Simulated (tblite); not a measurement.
# Frequency calculation, with input and output: C$_{5}$H$_{8}$B

C$_{5}$H$_{8}$B, multiplicity 2, computed with GFN2-xTB harmonic vibrations, gas phase (tblite 0.8.0).

It belongs to a series of runs on one base structure; here: H removed from sp2 C.

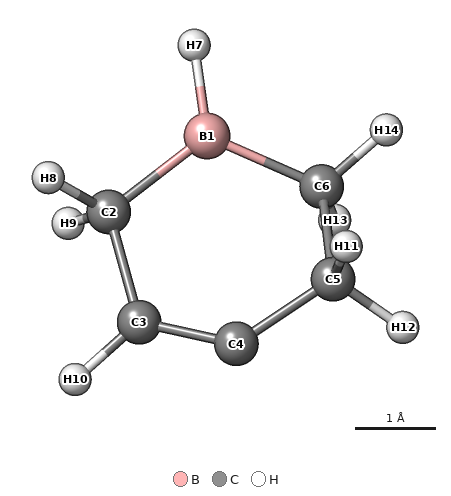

*The structure (ball-and-stick view, seen at a tilt; atoms are numbered from 1 in the order of the input).*

Bond lengths as drawn: B–C 1.57 Å, B–H 1.17 Å, C–C 1.30 to 1.56 Å and C–H 1.08 to 1.10 Å.

### Input file
```
{"job": {"kind": "ir", "xc": "GFN2-xTB", "basis": "xTB"}, "charge": 0, "multiplicity": 2}
B      0.055499     1.288294     0.010506
C      1.417622     0.548606    -0.256985
C      1.281578    -0.976862    -0.289624
C      0.118947    -1.546032    -0.216106
C     -1.226712    -0.993787    -0.090594
C     -1.163079     0.435336     0.522323
H     -0.021736     2.450636    -0.121252
H      1.896212     0.877732    -1.185596
H      2.132110     0.799169     0.535499
H      2.203993    -1.532189    -0.386040
H     -1.687943    -0.947932    -1.082958
H     -1.857250    -1.632432     0.534654
H     -1.010407     0.319744     1.601569
H     -2.139512     0.909245     0.402438
```

The first line tells a small driver script what to run in tblite; the rest is the geometry in Å.

Run as:
```bash
OMP_NUM_THREADS=1 python <driver script> task.json out
```

### What the program printed
```
mode    cm-1     km/mol
  1      80.2      8.54
  2     136.7      1.76
  3     330.2      1.18
  4     406.0      0.43
  5     454.6      6.10
  6     542.8      1.51
  7     613.4      5.26
  8     723.2     74.57
  9     793.1      0.46
 10     804.2      0.91
 11     850.8     20.46
 12     865.6     45.90
 13     922.7     38.09
 14     931.0      1.75
 15     999.2      6.96
 16    1036.2     37.90
 17    1052.9     18.67
 18    1096.8     11.71
 19    1137.0     61.94
 20    1175.5     28.53
 21    1189.9     11.78
 22    1240.3      9.91
 23    1269.2     30.38
 24    1313.6      1.22
 25    1424.4      9.46
 26    1451.0      2.75
 27    1465.5      3.05
 28    1778.6     28.48
 29    2620.8    147.53
 30    2908.3     28.69
 31    2917.5      6.37
 32    2931.5     63.19
 33    2939.8     35.19
 34    2947.1     51.01
 35    2971.7     60.37
 36    3042.0     47.45
```

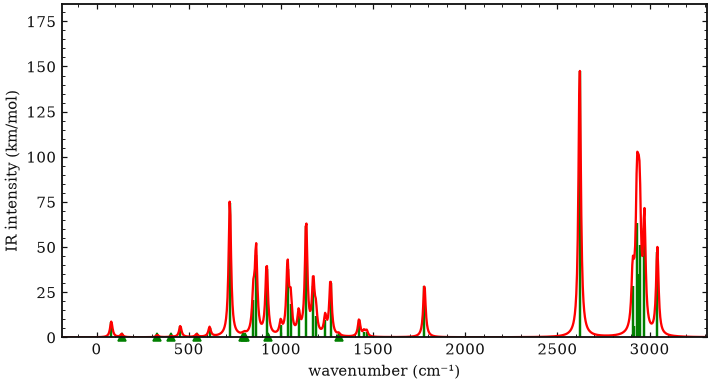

*Harmonic infrared spectrum, unscaled: sticks (degenerate modes added up, dark ones marked on the axis) with a Lorentzian envelope of 16 cm⁻¹ full width, scaled to the tallest stick.*

36 modes from 80 to 3042 cm⁻¹, none imaginary. The strongest line is at 2621 cm⁻¹ (148 km/mol).

### Summary

```json
{"quantity": "outcome", "value": "converged"}
{"quantity": "total energy", "value": "−432.3060 eV"}
{"quantity": "zero-point energy", "value": "70.5690 kcal/mol"}
{"quantity": "hardware", "value": "1 CPU thread, shared host"}
{"quantity": "peak memory", "value": "0.17 GiB"}
```

The GFN2-xTB harmonic vibrations run behind this (14 atoms in its input) needed 0.3 s of wall time on one thread of Arm Neoverse V1. The machine was shared with other jobs.
